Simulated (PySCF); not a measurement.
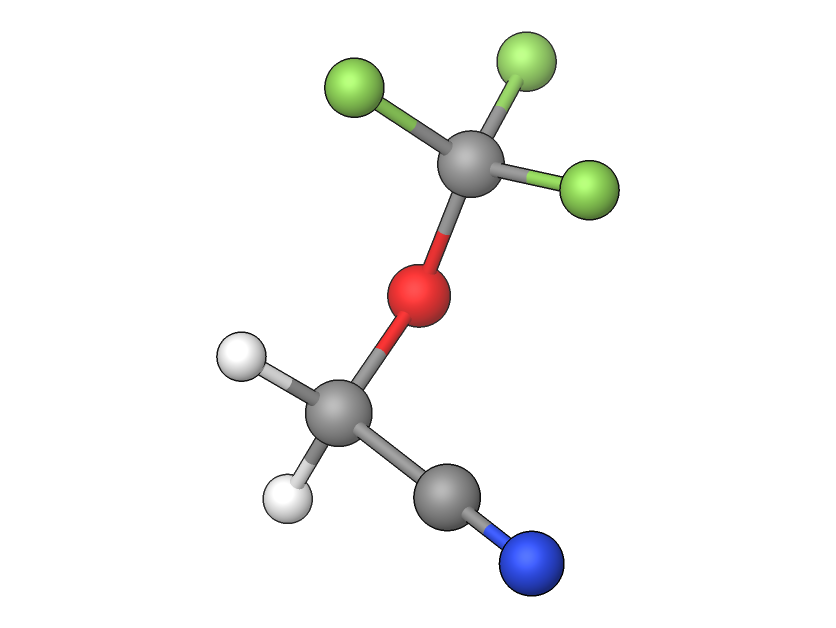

Ball-and-stick drawing of a structure. Colours: nitrogen blue, carbon grey, oxygen red, fluorine green, hydrogen white.

Computed geometry: GFN2-xTB optimisation. No frequency run is at hand to confirm it as a minimum.

Count the atoms of each element.

Answer. C₃H₂F₃NO, 10 atoms: 3 carbon, 2 hydrogen, 3 fluorine, 1 nitrogen and 1 oxygen.

Does it have rings?

Answer. It has no ring.

Give the symmetry (Schoenflies symbol).

Answer. C1.

The parts below concern this one geometry. Atoms keep their numbers from picture to picture.

### Shape

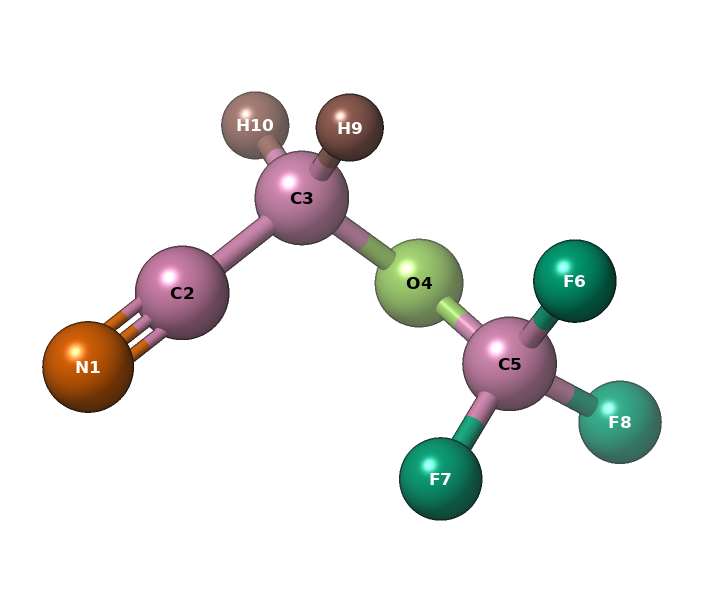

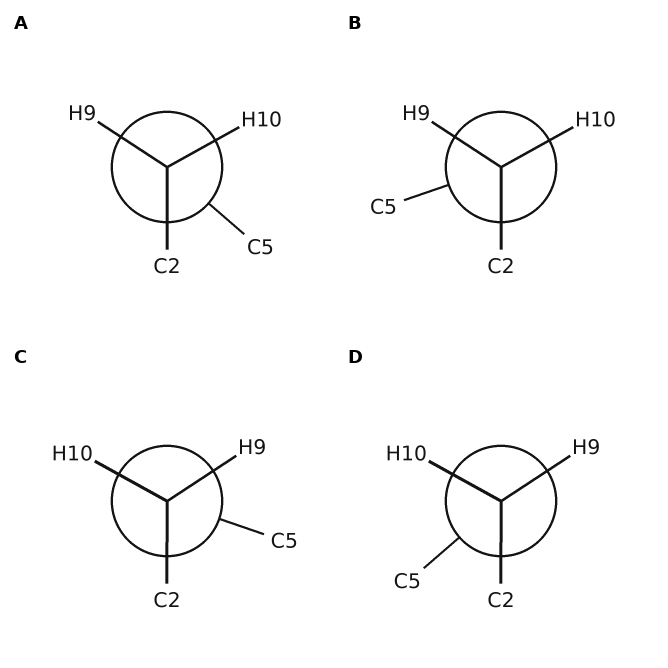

Atoms fade into the background with distance from the viewer. Bonds that would overlap in a projection are set slightly apart. No frequency run is at hand to confirm it as a minimum.

Which Newman projection shows the view along C3–O4, with C3 in front?

Answer. C. The torsion angle C2–C3–O4–C5 is −71°, synclinal (gauche).

### Electronic properties

No frequency run is at hand to confirm it as a minimum. Method: CAM-B3LYP/def2-SVPD, gas phase (PySCF 2.14.0). Excitations: vertical, linear response.

Estimate the HOMO energy (Kohn–Sham orbital).

Answer. −11.74 eV.

Estimate the mean static polarisability.

Answer. 46.0 bohr³.

Estimate the brightest of the 8 lowest singlets.

Answer. 9.72 eV.

Estimate the lowest vertical singlet excitation.

Answer. 7.35 eV.

### Core levels

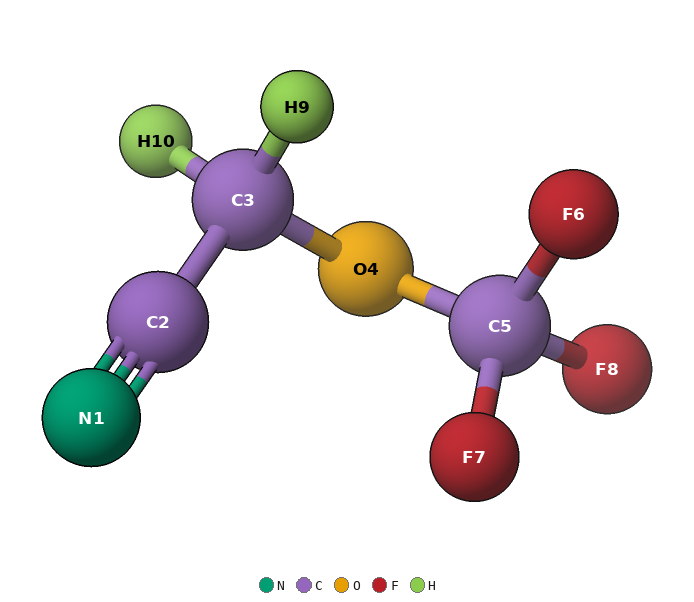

No frequency run is at hand to confirm it as a minimum. Level of theory: delta-SCF UKS SCAN, pcX-2 on the ionised atom, pcseg-1 elsewhere, spin-free X2C (PySCF 2.14.0).

Give the core-electron binding energies (to vacuum) of N1 1s, C2 1s, C3 1s, O4 1s, C5 1s, F6 1s.

| atom | level | binding energy (eV) |
| --- | --- | --- |
| N1 | 1s | 406.1 |
| C2 | 1s | 293.2 |
| C3 | 1s | 295.1 |
| O4 | 1s | 541.3 |
| C5 | 1s | 300.4 |
| F6 | 1s | 694.6 |

### Dipole moment

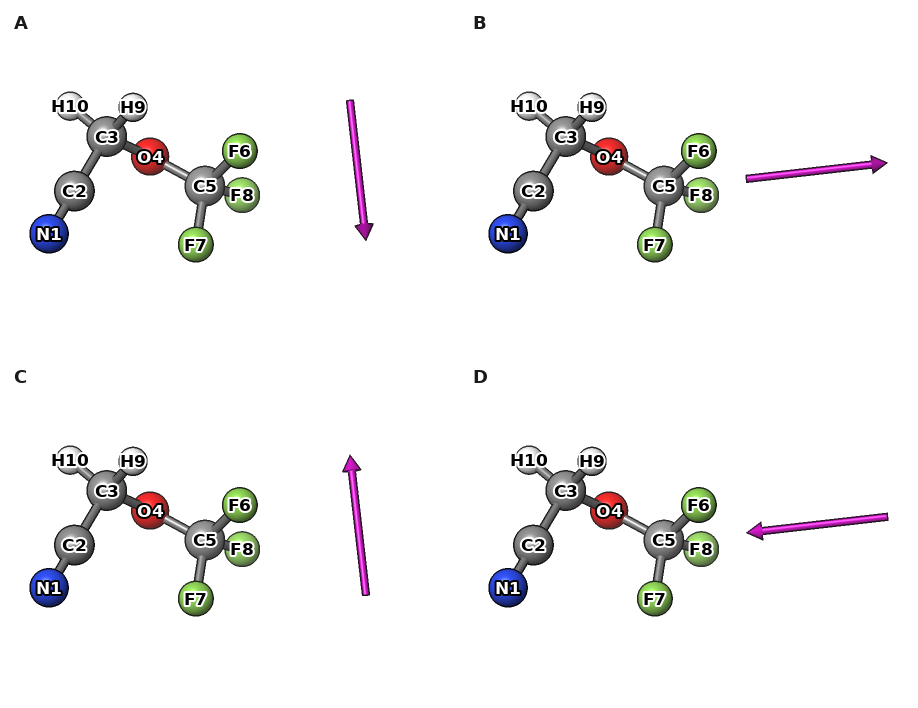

The same molecule four times, each with an arrow. No frequency run is at hand to confirm it as a minimum. Level of theory: CAM-B3LYP/def2-SVPD, gas phase (PySCF 2.14.0).

Which arrow points along the dipole moment, from the negative to the positive end?

Answer. C. The dipole moment is 3.53 D; it points from the side of F7 to the side of H10 (the outermost atoms at the two ends).

Run times: of two timed runs behind this (inputs of 10 atoms), the shorter took 36 s of wall time and the longer 52 s, on one thread (processor not recorded). For example: TDDFT CAM-B3LYP/def2-SVPD, 36 s.
